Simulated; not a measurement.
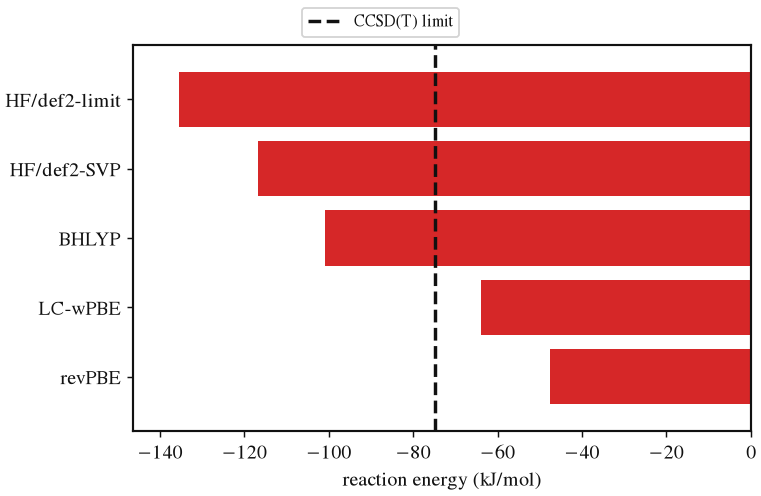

Electronic reaction energy of BSi₂H₆Cl ([SiH3][SiH2]BCl) + CH₅BO (BCO) → CH₇BOSi (BCO[SiH3]) + BSiH₄Cl ([SiH3]BCl) (SMILES in brackets) at several levels (functionals in def2-TZVPP unless a basis is named), isolated molecules at PBE0-D4 triple-zeta geometries, minima by their frequencies, no zero-point or thermal terms. The line is frozen-core CCSD(T) at the basis limit (MP2 extrapolated from triple and quadruple zeta, plus CCSD(T) less MP2 in a smaller set). The distance of HF/def2-SVP to the limit includes basis error.

Which level comes closest to the line (CCSD(T) limit), and which misses most?

Answer. Closest LC-wPBE (−64.0 kJ/mol), against −74.9 kJ/mol; farthest HF/def2-limit (−135.6 kJ/mol).

What range do the values span, the line included?

Answer. From −135.6 kJ/mol (HF/def2-limit) to −47.5 kJ/mol (revPBE).

Note: one conformer of each flexible molecule.
